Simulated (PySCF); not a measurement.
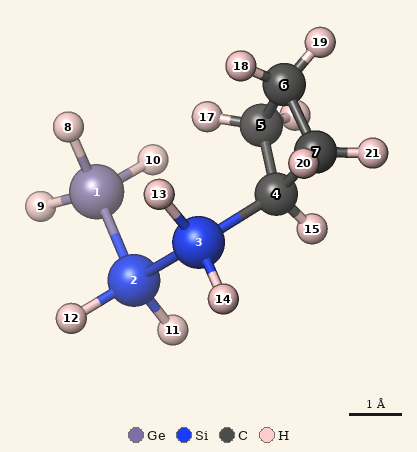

Starting structure of C$_{4}$H$_{14}$GeSi$_{2}$. Style: ball-and-stick. Shown from a free direction.

The start comes from GFN2-xTB. Its atoms were then displaced at random by about 0.01 Å.

Computed with PBE0-D3(BJ)/def2-SVP geometry optimisation, gas phase (PySCF 2.14.0, density-fitted response routines).

```xyz
21

Ge    2.9165    0.9659    0.5518
Si    2.2533   -1.2291    0.1287
Si    0.1619   -1.4269   -0.8929
C    -1.1088   -0.6111    0.2122
C    -0.9936    0.9051    0.3535
C    -2.1686    1.1096   -0.6049
C    -2.4921   -0.3874   -0.4712
H     2.6447    1.9563   -0.5859
H     4.3459    1.2470    0.8656
H     2.2019    1.6546    1.7146
H     2.3180   -1.9387    1.4236
H     3.3155   -1.8355   -0.6862
H     0.1033   -0.7522   -2.2081
H    -0.2539   -2.8119   -1.1119
H    -1.2218   -1.1512    1.1701
H    -1.2102    1.2816    1.3778
H    -0.0378    1.3561    0.0434
H    -1.8493    1.3804   -1.5998
H    -2.9398    1.7940   -0.2811
H    -2.6915   -0.9145   -1.3998
H    -3.3647   -0.5697    0.1791
```

### What does the optimiser find from here?

Over 10 geometry steps the energy falls by 26.2 kJ/mol. The atom that moves furthest after the best rigid fit is H9 (0.36 Å). Largest moves by element: H 0.36 Å, C 0.19 Å, Ge 0.13 Å, Si 0.11 Å. Near-neighbour distances that change, for instance: Ge1–Si2 2.332 → 2.385 Å, Ge1–H9 1.490 → 1.541 Å, Si3–H14 1.463 → 1.499 Å, Si2–H12 1.470 → 1.498 Å. Bond angles that change, for instance: Si2–Ge1–H9 119.2° → 111.3°, H8–Ge1–H10 101.0° → 108.0°, H8–Ge1–H9 101.8° → 108.2°. The run took 7.1 min on 1 thread of Arm Neoverse N1, with other jobs on the host.

Final geometry:

```xyz
21

Ge    2.9099    0.9642    0.6802
Si    2.3200   -1.2581    0.0471
Si    0.1747   -1.3364   -0.8982
C    -1.0795   -0.5105    0.2476
C    -1.0221    1.0417    0.2320
C    -2.2512    1.0500   -0.6962
C    -2.5197   -0.4198   -0.3237
H     2.7463    1.9299   -0.5101
H     4.3713    1.0380    1.1633
H     1.9999    1.4567    1.8223
H     2.3602   -2.1164    1.2756
H     3.3495   -1.7756   -0.9096
H     0.2031   -0.6141   -2.2124
H    -0.2085   -2.7608   -1.1631
H    -0.9959   -0.9762    1.2438
H    -1.2391    1.4675    1.2237
H    -0.1065    1.5248   -0.1469
H    -1.9664    1.1617   -1.7532
H    -3.0441    1.7799   -0.4764
H    -2.7978   -1.1071   -1.1387
H    -3.2753   -0.5174    0.4714
```

After the run, drawn alike:

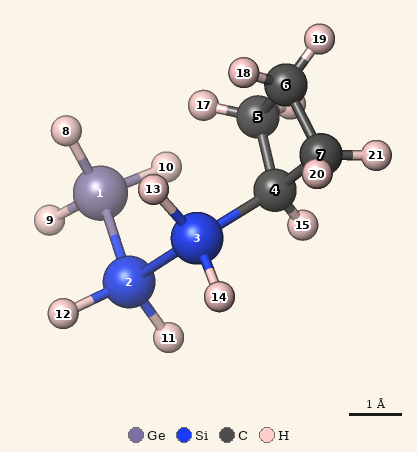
